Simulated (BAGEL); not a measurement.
**C2F2 (SMILES FC#CF): HF/cc-pVTZ (density fitting with qzvpp-jkfit)**

Aim: the vertical singlet–triplet gap of C2F2 at HF/cc-pVTZ (density fitting with qzvpp-jkfit), from 2 runs. 

Program for the calculation: BAGEL 1.2.2.

8 further runs of the same task are left out: 8 set aside as unsound or not needed.

### 1 The structure to begin with

C2F2 has 4 atoms, charge 0, and is taken as a singlet. SMILES: `FC#CF`. Geometry: relaxed at PBE0-D4/def2-TZVP.

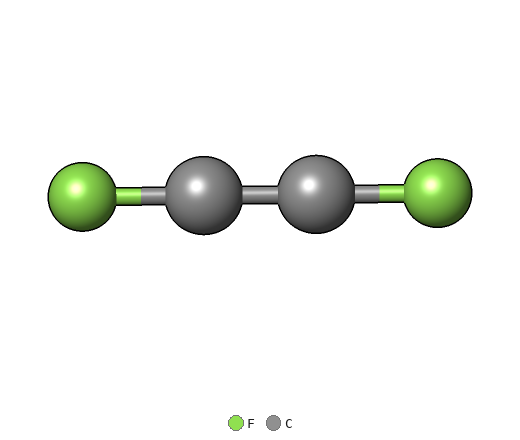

The structure, seen from a chosen angle (fluorine green, carbon grey).

### 2 A single-point energy at HF/cc-pVTZ (density fitting with qzvpp-jkfit)

hf.json reads:

```json
{ "bagel": [

{
  "title": "molecule",
  "basis": "cc-pvtz.json",
  "df_basis": "qzvpp-jkfit",
  "angstrom": true,
  "geometry": [
    { "atom": "F", "xyz": [   -0.136400,    0.128000,    1.852800 ] },
    { "atom": "C", "xyz": [   -0.033700,    0.030200,    0.583200 ] },
    { "atom": "C", "xyz": [    0.061400,   -0.060400,   -0.593400 ] },
    { "atom": "F", "xyz": [    0.164100,   -0.158200,   -1.863000 ] }
  ]
},
{
  "title": "hf"
},
{
  "title": "print",
  "file": "orbitals.molden",
  "orbitals": true
}

]}
```

The basis set cc-pVTZ is read from a file made from the Basis Set Exchange's data (not shown).

On the command line:

```console
$ BAGEL_NUM_THREADS=1 BAGEL hf.json > hf.out
```

What it wrote:

```text
* using 1 threads per process

  ===============================================================
  ===============================================================

  *** Geometry ***

  { "atom" : "F", "xyz" : [     -0.257759,      0.241885,      3.501285 ] },
  { "atom" : "C", "xyz" : [     -0.063684,      0.057070,      1.102088 ] },
  { "atom" : "C", "xyz" : [      0.116029,     -0.114139,     -1.121363 ] },
  { "atom" : "F", "xyz" : [      0.310104,     -0.298955,     -3.520560 ] },

  Number of auxiliary basis functions:      304

  Since a DF basis is specified, we compute 2- and 3-index integrals:
    o Being stored without compression. Storage requirement is 0.035 GB

  Number of basis functions:      120
  Number of electrons      :       30

    * METHOD: MOLECULE                             0.14

  *** RHF ***

  === Nuclear Repulsion ===
    95.5109969519

      * DIIS with orbital gradients will be used.

  === RHF iteration (cc-pvtz.json) ===
      0       -274.41829368          0.01525946           0.04
      1       -274.51079943          0.01052825           0.04
      2       -274.56706978          0.00106296           0.04
      3       -274.56782265          0.00019442           0.04
      4       -274.56785357          0.00004617           0.04
      5       -274.56785541          0.00001611           0.04
      6       -274.56785568          0.00000368           0.04
      7       -274.56785570          0.00000069           0.04
      8       -274.56785570          0.00000020           0.04
      9       -274.56785570          0.00000008           0.04
     10       -274.56785570          0.00000001           0.04
    * SCF iteration converged.

    * Permanent dipole moment:
           (   -0.000000,     0.000000,     0.000000) a.u.

    * METHOD: HF                                   0.53

    * METHOD: PRINT                                0.06

  ===============================================================
```

Run time: 0.93 s. Hardware: 1 thread of AMD EPYC 7B13 (Zen 3), shared host; peak memory 0.1 GiB.

### 3 The triplet at the same level

input.json reads:

```json
{ "bagel" : [

{
  "title" : "molecule",
  "basis" : "cc-pvtz.json",
  "df_basis" : "qzvpp-jkfit",
  "angstrom" : true,
  "geometry" : [
    { "atom" : "F", "xyz" : [   -0.136400,    0.128000,    1.852800 ] },
    { "atom" : "C", "xyz" : [   -0.033700,    0.030200,    0.583200 ] },
    { "atom" : "C", "xyz" : [    0.061400,   -0.060400,   -0.593400 ] },
    { "atom" : "F", "xyz" : [    0.164100,   -0.158200,   -1.863000 ] }
  ]
},
{
  "title" : "uhf",
  "nopen" : 2
},
{
  "title" : "print",
  "file" : "orbitals.molden",
  "orbitals" : true
}

]}
```

The basis set cc-pVTZ is read from a file made from the Basis Set Exchange's data (not shown).

On the command line:

```console
$ BAGEL_NUM_THREADS=1 BAGEL input.json > input.out
```

What it wrote:

```text
* using 1 threads per process

  ===============================================================
  ===============================================================

  *** Geometry ***

  { "atom" : "F", "xyz" : [     -0.257759,      0.241885,      3.501285 ] },
  { "atom" : "C", "xyz" : [     -0.063684,      0.057070,      1.102088 ] },
  { "atom" : "C", "xyz" : [      0.116029,     -0.114139,     -1.121363 ] },
  { "atom" : "F", "xyz" : [      0.310104,     -0.298955,     -3.520560 ] },

  Number of auxiliary basis functions:      304

  Since a DF basis is specified, we compute 2- and 3-index integrals:
    o Being stored without compression. Storage requirement is 0.035 GB

  Number of basis functions:      120
  Number of electrons      :       30

    * METHOD: MOLECULE                             0.16

  *** Open-shell HF ***

  === Nuclear Repulsion ===
    95.5109969519

      * DIIS with orbital gradients will be used.

  === UHF iteration (cc-pvtz.json) ===
      0       -274.09935750          0.03317938           0.08
      1       -274.20221319          0.02726712           0.08
      2       -274.25659270          0.01857402           0.08
      3       -274.31177290          0.00085389           0.08
      4       -274.31216965          0.00022975           0.09
      5       -274.31221196          0.00008495           0.08
      6       -274.31221837          0.00002226           0.08
      7       -274.31221888          0.00000498           0.08
      8       -274.31221895          0.00000240           0.07
      9       -274.31221897          0.00000100           0.08
     10       -274.31221897          0.00000064           0.08
     11       -274.31221897          0.00000019           0.08
     12       -274.31221897          0.00000007           0.08
     13       -274.31221897          0.00000002           0.08
     14       -274.31221897          0.00000001           0.08
    * SCF iteration converged.

    * S^2 (UHF) is 2.0147

    * Permanent dipole moment:
           (   -0.000000,     0.000000,     0.000000) a.u.

    * METHOD: UHF                                  1.30

    * METHOD: PRINT                                0.06

  ===============================================================
```

Wall time 1.7 s (1 thread of AMD EPYC 7B13 (Zen 3), shared host); peak memory 0.1 GiB.

### 4 Summary of results

At HF/cc-pVTZ (density fitting with qzvpp-jkfit):

| quantity | value |
| --- | --- |
| singlet: total energy | -274.56786 Eh |
| singlet: dipole moment | 0.00 D |
| singlet: HOMO energy | -11.54 eV |
| singlet: LUMO energy | 5.53 eV |
| singlet: HOMO–LUMO gap | 17.07 eV |
| triplet: total energy | -274.31222 Eh |
| triplet: dipole moment | 0.00 D |
| triplet: ⟨S²⟩ | 2.015 |
| vertical energy of the triplet above the singlet | 6.956 eV |

At this shape the triplet lies 6.96 eV (671 kJ/mol) above the singlet.
